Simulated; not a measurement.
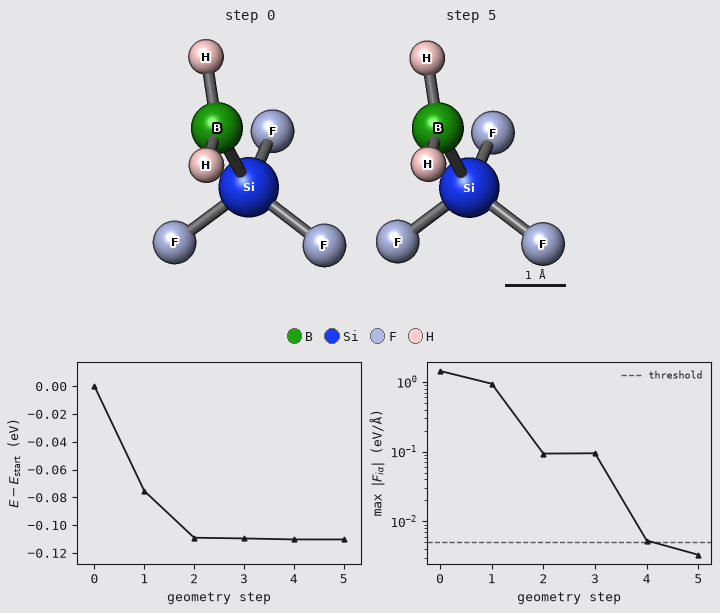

First and last geometry of a relaxation of BSiH2F3, with the history of the run. Style: ball-and-stick. Shown from a free direction.

The start comes from PBE-D4/def2-SVP.

These are results of an electronic-structure code, RKS PBE0-D4/def2-TZVP, not measurements. (force threshold 0.005 eV/Å; at most 150 steps)

### Read the history and describe the run.

It converged. Over 5 geometry steps the energy falls by 0.110 eV. Largest force component: 1.4 eV/Å at the start, 0.0033 eV/Å at the end. An F atom moves most after the best rigid fit: 0.046 Å. By element the largest moves are F 0.046 Å, H 0.027 Å, Si 0.010 Å, B 0.005 Å. Near-neighbour distances that change, for instance: F–Si 1.627 → 1.583 Å, B–H 1.212 → 1.192 Å.

```csv
step,"E − E(0), eV","largest force component, eV/Å"
0,0.0000,1.4350
1,-0.0754,0.9407
2,-0.1090,0.0937
3,-0.1095,0.0948
4,-0.1102,0.0053
5,-0.1103,0.0033
```

Cost: a run of the PBE0-D4/def2-TZVP relaxation behind this (7 atoms in its input) took 19 s of wall time on 2 threads (processor not recorded). The program was a development build.
